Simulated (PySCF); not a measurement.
# CaC (triplet): changing the method

Aim: see what other levels and later steps give for CaC (triplet).

Computed with PySCF 2.14.0. Level: each script names its method and basis.

4 further runs of the same task are left out: 4 that didn't finish.

**1. Starting geometry**

CaC (triplet): 2 atoms, charge 0, spin multiplicity 3.

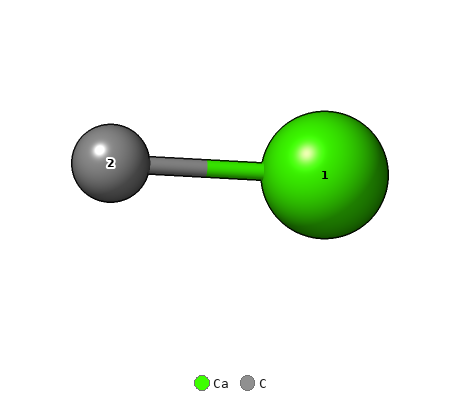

The starting geometry (calcium green, carbon grey); atoms are numbered from 1 in the order of the file.

**2. The run that the others are compared with**

input.py reads:

```python
from pyscf import gto, scf

mol = gto.M(
    atom='Ca 0 0 0; C 0 0 2.3',
    basis='cc-pvdz',
    charge=0,
    spin=2,
    verbose=4,
)
mf = scf.UHF(mol)
mf.kernel()
mf.stability(internal=True, external=True)
mf.dip_moment()
print('orbital energies (hartree):', [e[max(0, n-3):n+3].round(4) for e, n in zip(mf.mo_energy, mol.nelec)])
```

Command:

```console
OMP_NUM_THREADS=1 python input.py
```

What it wrote:

```text
PySCF version 2.14.0

[INPUT] verbose = 4
[INPUT] num. atoms = 2
[INPUT] num. electrons = 26
[INPUT] charge = 0
[INPUT] spin (= nelec alpha-beta = 2S) = 2
[INPUT] symmetry False subgroup None
[INPUT] Mole.unit = angstrom
[INPUT] Symbol           X                Y                Z      unit          X                Y                Z       unit  Magmom
[INPUT]  1 Ca     0.000000000000   0.000000000000   0.000000000000 AA    0.000000000000   0.000000000000   0.000000000000 Bohr   0.0
[INPUT]  2 C      0.000000000000   0.000000000000   2.300000000000 AA    0.000000000000   0.000000000000   4.346370086500 Bohr   0.0

nuclear repulsion = 27.6092457871304
number of shells = 11
number of NR pGTOs = 98
number of NR cGTOs = 41
basis = cc-pvdz
ecp = {}

******** <class 'pyscf.scf.uhf.UHF'> ********
method = UHF
initial guess = minao
damping factor = 0
level_shift factor = 0
DIIS = <class 'pyscf.scf.diis.CDIIS'>
diis_start_cycle = 1
diis_space = 8
diis_damp = 0
SCF conv_tol = 1e-09
SCF conv_tol_grad = None
SCF max_cycles = 50
direct_scf = True
direct_scf_tol = 1e-13
number electrons alpha = 14  beta = 12
Set gradient conv threshold to 3.16228e-05
init E= -714.193942731554
[... the frontier-level lines of each cycle are left out ...]

cycle= 1 E= -714.379071275412  delta_E= -0.185  |g|= 0.177  |ddm|= 0.898
cycle= 2 E= -714.403267242365  delta_E= -0.0242  |g|= 0.169  |ddm|= 0.415
cycle= 3 E= -714.428356521815  delta_E= -0.0251  |g|= 0.0455  |ddm|= 0.195
cycle= 4 E= -714.443386990692  delta_E= -0.015  |g|= 0.0536  |ddm|= 0.165
cycle= 5 E= -714.440564315948  delta_E= 0.00282  |g|= 0.0509  |ddm|= 0.0275
cycle= 6 E= -714.424873942213  delta_E= 0.0157  |g|= 0.017  |ddm|= 0.39
cycle= 7 E= -714.42476782464  delta_E= 0.000106  |g|= 0.00735  |ddm|= 0.0603
cycle= 8 E= -714.424929291322  delta_E= -0.000161  |g|= 0.00582  |ddm|= 0.0542
cycle= 9 E= -714.424862729029  delta_E= 6.66e-05  |g|= 0.00179  |ddm|= 0.02
cycle= 10 E= -714.42486230467  delta_E= 4.24e-07  |g|= 0.000542  |ddm|= 0.0111
cycle= 11 E= -714.424864758654  delta_E= -2.45e-06  |g|= 0.000394  |ddm|= 0.00458
cycle= 12 E= -714.424864314631  delta_E= 4.44e-07  |g|= 8.08e-05  |ddm|= 0.00281
cycle= 13 E= -714.424864332261  delta_E= -1.76e-08  |g|= 2.92e-05  |ddm|= 0.000527
cycle= 14 E= -714.424864335269  delta_E= -3.01e-09  |g|= 1.97e-05  |ddm|= 0.000168
cycle= 15 E= -714.424864339238  delta_E= -3.97e-09  |g|= 1.08e-05  |ddm|= 0.000176
cycle= 16 E= -714.424864340374  delta_E= -1.14e-09  |g|= 4.41e-06  |ddm|= 0.000101
cycle= 17 E= -714.424864340508  delta_E= -1.34e-10  |g|= 1.84e-06  |ddm|= 4.05e-05
Extra cycle  E= -714.424864340519  delta_E= -1.07e-11  |g|= 1.38e-06  |ddm|= 5.35e-06
converged SCF energy = -714.424864340519  <S^2> = 2.0285385  2S+1 = 3.0189657
uhf_internal: lowest eigs of H = [-0.28410094  0.00284768  0.00288943]
<class 'pyscf.scf.uhf.UHF'> wavefunction has an internal instability
uhf_real2complex: lowest eigs of H = [0.02733664 0.03532676 0.03895584]
<class 'pyscf.scf.uhf.UHF'> wavefunction is stable in the real -> complex stability analysis
uhf_external: lowest eigs of H = [-1.50610871e-01  4.79035405e-05  1.75243075e-02]
<class 'pyscf.scf.uhf.UHF'> wavefunction has an UHF/UKS -> GHF/GKS instability
Dipole moment(X, Y, Z, Debye): -0.00000,  0.00000, -3.41019
orbital energies (hartree): [array([-0.3712, -0.3712, -0.2021,  0.001 ,  0.0291,  0.0291]), array([-1.3327e+00, -5.7480e-01, -1.9440e-01,  9.0000e-04,  2.7300e-02,
        2.7300e-02])]
```

Run time: 1.2 s. Hardware: 1 thread of Arm Neoverse V2, shared host; peak memory 0.12 GiB.

Base result: E(SCF) = -714.424864 Eh, ⟨S²⟩ = 2.029, μ = 3.41 D, internal unstable; real -> complex stable; UHF/UKS -> GHF/GKS unstable.

The bond length is a typed value, not an optimised one. A lower solution of the same kind exists, so this energy is an upper bound. The triplet is typed in the script; nothing here shows that it is the ground state.

**3. Population analysis**

Variant 1 changes step after the SCF: stability → analyze.

input.py, as its differences from that of step 2:

```diff
@@ -11,4 +11,3 @@
 mf.kernel()
-mf.stability(internal=True, external=True)
-mf.dip_moment()
+mf.analyze()
 print('orbital energies (hartree):', [e[max(0, n-3):n+3].round(4) for e, n in zip(mf.mo_energy, mol.nelec)])
```

Command:

```console
OMP_NUM_THREADS=1 python input.py
```

What it wrote:

```text
[... 36 set-up lines left out, the same as in an earlier log ...]
init E= -714.193942731554
[... the frontier-level lines of each cycle are left out ...]

cycle= 1 E= -714.379071275412  delta_E= -0.185  |g|= 0.177  |ddm|= 0.898
cycle= 2 E= -714.403267242365  delta_E= -0.0242  |g|= 0.169  |ddm|= 0.415
cycle= 3 E= -714.428356521815  delta_E= -0.0251  |g|= 0.0455  |ddm|= 0.195
cycle= 4 E= -714.443386990692  delta_E= -0.015  |g|= 0.0536  |ddm|= 0.165
cycle= 5 E= -714.440564315948  delta_E= 0.00282  |g|= 0.0509  |ddm|= 0.0275
cycle= 6 E= -714.424873942213  delta_E= 0.0157  |g|= 0.017  |ddm|= 0.39
cycle= 7 E= -714.42476782464  delta_E= 0.000106  |g|= 0.00735  |ddm|= 0.0603
cycle= 8 E= -714.424929291322  delta_E= -0.000161  |g|= 0.00582  |ddm|= 0.0542
cycle= 9 E= -714.424862729029  delta_E= 6.66e-05  |g|= 0.00179  |ddm|= 0.02
cycle= 10 E= -714.42486230467  delta_E= 4.24e-07  |g|= 0.000542  |ddm|= 0.0111
cycle= 11 E= -714.424864758654  delta_E= -2.45e-06  |g|= 0.000394  |ddm|= 0.00458
cycle= 12 E= -714.424864314631  delta_E= 4.44e-07  |g|= 8.08e-05  |ddm|= 0.00281
cycle= 13 E= -714.424864332261  delta_E= -1.76e-08  |g|= 2.92e-05  |ddm|= 0.000527
cycle= 14 E= -714.424864335269  delta_E= -3.01e-09  |g|= 1.97e-05  |ddm|= 0.000168
cycle= 15 E= -714.424864339238  delta_E= -3.97e-09  |g|= 1.08e-05  |ddm|= 0.000176
cycle= 16 E= -714.424864340374  delta_E= -1.14e-09  |g|= 4.41e-06  |ddm|= 0.000101
cycle= 17 E= -714.424864340508  delta_E= -1.34e-10  |g|= 1.84e-06  |ddm|= 4.05e-05
Extra cycle  E= -714.424864340519  delta_E= -1.07e-11  |g|= 1.38e-06  |ddm|= 5.35e-06
converged SCF energy = -714.424864340519  <S^2> = 2.0285385  2S+1 = 3.0189657
**** SCF Summaries ****
Total Energy =                        -714.424864340519093
Nuclear Repulsion Energy =              27.609245787130444
One-electron Energy =                -1032.622558860845857
Two-electron Energy =                  290.588448733196287
Two-electron Coulomb Energy =          330.921909308533486
DFT Exchange-Correlation Energy =      -40.333460575337199
**** MO energy ****
                             alpha | beta                alpha | beta
MO #1   energy= -149.344971752008  | -149.344730330228  occ= 1 | 1
MO #2   energy= -16.8053124394831  | -16.8049561181571  occ= 1 | 1
MO #3   energy= -13.6127156200102  | -13.6127588490661  occ= 1 | 1
MO #4   energy= -13.6117405462477  | -13.6113527406184  occ= 1 | 1
MO #5   energy= -13.6117405462477  | -13.6113527406183  occ= 1 | 1
MO #6   energy= -11.2715956578704  | -11.2354789682286  occ= 1 | 1
MO #7   energy= -2.23592175268059  | -2.23450553855422  occ= 1 | 1
MO #8   energy= -1.3349885947025   | -1.33293174645809  occ= 1 | 1
MO #9   energy= -1.33432228046449  | -1.33273634607147  occ= 1 | 1
MO #10  energy= -1.33432228046449  | -1.33273634607146  occ= 1 | 1
MO #11  energy= -0.780847818302225 | -0.57479643234824  occ= 1 | 1
MO #12  energy= -0.371164430103593 | -0.194419928640593 occ= 1 | 1
MO #13  energy= -0.371164430103582 | 0.000914988060577437 occ= 1 | 0
MO #14  energy= -0.202103883169227 | 0.0273386466730068 occ= 1 | 0
MO #15  energy= 0.000991286276480485 | 0.0273386466730089 occ= 0 | 0
MO #16  energy= 0.0291390945046381 | 0.0607606672355583 occ= 0 | 0
MO #17  energy= 0.0291390945046394 | 0.0907674763266131 occ= 0 | 0
MO #18  energy= 0.0534588499006874 | 0.0907674763266147 occ= 0 | 0
MO #19  energy= 0.103824473284495  | 0.110480935142576  occ= 0 | 0
MO #20  energy= 0.103824473284495  | 0.110480935142579  occ= 0 | 0
MO #21  energy= 0.132086930305841  | 0.137046633463639  occ= 0 | 0
MO #22  energy= 0.140397356803852  | 0.156381425633598  occ= 0 | 0
MO #23  energy= 0.140397356803857  | 0.179062308895066  occ= 0 | 0
MO #24  energy= 0.151639864598321  | 0.179062308895078  occ= 0 | 0
MO #25  energy= 0.191012583951171  | 0.256083918516494  occ= 0 | 0
MO #26  energy= 0.191012583951185  | 0.259850055380271  occ= 0 | 0
MO #27  energy= 0.246287622875368  | 0.259850055380301  occ= 0 | 0
MO #28  energy= 0.266202303484109  | 0.271281846422473  occ= 0 | 0
MO #29  energy= 0.26620230348412   | 0.271281846422506  occ= 0 | 0
MO #30  energy= 0.269801537185333  | 0.277166719809595  occ= 0 | 0
MO #31  energy= 0.269801537185341  | 0.277166719809604  occ= 0 | 0
MO #32  energy= 0.392012280866383  | 0.406218689500934  occ= 0 | 0
MO #33  energy= 0.784965429630963  | 0.862545641978543  occ= 0 | 0
MO #34  energy= 0.784965429630966  | 0.919495318574335  occ= 0 | 0
MO #35  energy= 0.8483557876216    | 0.919495318574346  occ= 0 | 0
MO #36  energy= 1.17390205775506   | 1.22684941745434   occ= 0 | 0
MO #37  energy= 1.38877960904699   | 1.52124855391793   occ= 0 | 0
MO #38  energy= 1.388779609047     | 1.52124855391806   occ= 0 | 0
MO #39  energy= 1.44714031365578   | 1.54442735642909   occ= 0 | 0
MO #40  energy= 1.4471403136558    | 1.54442735642915   occ= 0 | 0
MO #41  energy= 1.51872664902735   | 1.569013028841     occ= 0 | 0

To work with the spin densities directly, `use mulliken_meta_spin()` only printing them here.

 ** Mulliken spin pop alpha/beta on meta-lowdin orthogonal AOs **
 ** Mulliken Spin Density (per AO)  **
spin_pop of  0 Ca 1s        0.00000
spin_pop of  0 Ca 2s        0.00000
spin_pop of  0 Ca 3s        0.00002
spin_pop of  0 Ca 4s        0.11855
spin_pop of  0 Ca 5s       -0.00093
spin_pop of  0 Ca 2px       0.00000
spin_pop of  0 Ca 2py       0.00000
spin_pop of  0 Ca 2pz      -0.00000
spin_pop of  0 Ca 3px      -0.00003
spin_pop of  0 Ca 3py      -0.00003
spin_pop of  0 Ca 3pz       0.00009
spin_pop of  0 Ca 4px       0.00873
spin_pop of  0 Ca 4py       0.00873
spin_pop of  0 Ca 4pz      -0.00375
spin_pop of  0 Ca 5px       0.00012
spin_pop of  0 Ca 5py       0.00012
spin_pop of  0 Ca 5pz      -0.00136
spin_pop of  0 Ca 3dxy      0.00000
spin_pop of  0 Ca 3dyz      0.00807
spin_pop of  0 Ca 3dz^2    -0.01416
spin_pop of  0 Ca 3dxz      0.00807
spin_pop of  0 Ca 3dx2-y2    0.00000
spin_pop of  0 Ca 4dxy      0.00000
spin_pop of  0 Ca 4dyz      0.00722
spin_pop of  0 Ca 4dz^2    -0.00059
spin_pop of  0 Ca 4dxz      0.00722
spin_pop of  0 Ca 4dx2-y2    0.00000
spin_pop of  1 C 1s       -0.00001
spin_pop of  1 C 2s        0.01916
spin_pop of  1 C 3s       -0.00217
spin_pop of  1 C 2px       0.96345
spin_pop of  1 C 2py       0.96345
spin_pop of  1 C 2pz      -0.11008
spin_pop of  1 C 3px       0.01107
spin_pop of  1 C 3py       0.01107
spin_pop of  1 C 3pz      -0.00290
spin_pop of  1 C 3dxy     -0.00000
spin_pop of  1 C 3dyz      0.00138
spin_pop of  1 C 3dz^2    -0.00186
spin_pop of  1 C 3dxz      0.00138
spin_pop of  1 C 3dx2-y2   -0.00000
 ** Mulliken Spin Density (per atom)  **
spin density of  0 Ca =      0.14607
spin density of  1 C =      1.85393
 ** Mulliken pop alpha/beta on meta-lowdin orthogonal AOs **
 ** Mulliken pop       alpha | beta **
pop of  0 Ca 1s        1.00000 | 1.00000
pop of  0 Ca 2s        1.00000 | 1.00000
pop of  0 Ca 3s        0.99992 | 0.99990
pop of  0 Ca 4s        0.68707 | 0.56851
pop of  0 Ca 5s        0.00129 | 0.00222
pop of  0 Ca 2px       1.00000 | 1.00000
pop of  0 Ca 2py       1.00000 | 1.00000
pop of  0 Ca 2pz       1.00000 | 1.00000
pop of  0 Ca 3px       0.99995 | 0.99998
pop of  0 Ca 3py       0.99995 | 0.99998
pop of  0 Ca 3pz       0.99955 | 0.99946
pop of  0 Ca 4px       0.00873 | 0.00000
pop of  0 Ca 4py       0.00873 | 0.00000
pop of  0 Ca 4pz       0.01720 | 0.02095
pop of  0 Ca 5px       0.00012 | 0.00000
pop of  0 Ca 5py       0.00012 | 0.00000
pop of  0 Ca 5pz       0.00533 | 0.00669
pop of  0 Ca 3dxy      0.00000 | 0.00000
pop of  0 Ca 3dyz      0.00808 | 0.00001
pop of  0 Ca 3dz^2     0.00954 | 0.02370
pop of  0 Ca 3dxz      0.00808 | 0.00001
pop of  0 Ca 3dx2-y2    0.00000 | 0.00000
pop of  0 Ca 4dxy      0.00000 | 0.00000
pop of  0 Ca 4dyz      0.00722 | 0.00000
pop of  0 Ca 4dz^2     0.00031 | 0.00090
pop of  0 Ca 4dxz      0.00722 | 0.00000
pop of  0 Ca 4dx2-y2    0.00000 | 0.00000
pop of  1 C 1s        0.99999 | 1.00000
pop of  1 C 2s        0.99180 | 0.97264
pop of  1 C 3s        0.00696 | 0.00913
pop of  1 C 2px       0.96345 | 0.00000
pop of  1 C 2py       0.96345 | 0.00000
pop of  1 C 2pz       0.27660 | 0.38668
pop of  1 C 3px       0.01107 | 0.00000
pop of  1 C 3py       0.01107 | 0.00000
pop of  1 C 3pz       0.00349 | 0.00639
pop of  1 C 3dxy      0.00000 | 0.00000
pop of  1 C 3dyz      0.00138 | 0.00000
pop of  1 C 3dz^2     0.00096 | 0.00282
pop of  1 C 3dxz      0.00138 | 0.00000
pop of  1 C 3dx2-y2    0.00000 | 0.00000
In total            14.00000 | 12.00000
 ** Mulliken atomic charges   ( Nelec_alpha | Nelec_beta ) **
charge of  0Ca =      0.60926  (     9.76840      9.62234 )
charge of  1C =     -0.60926  (     4.23160      2.37766 )
Dipole moment(X, Y, Z, Debye): -0.00000,  0.00000, -3.41019
orbital energies (hartree): [array([-0.3712, -0.3712, -0.2021,  0.001 ,  0.0291,  0.0291]), array([-1.3327e+00, -5.7480e-01, -1.9440e-01,  9.0000e-04,  2.7300e-02,
        2.7300e-02])]
```

Wall time 0.86 s (1 thread of Arm Neoverse V2, shared host).

Result: E(SCF) = -714.424864 Eh (no change), ⟨S²⟩ = 2.029, μ = 3.41 D.

(Continued in part 2 of 3.)
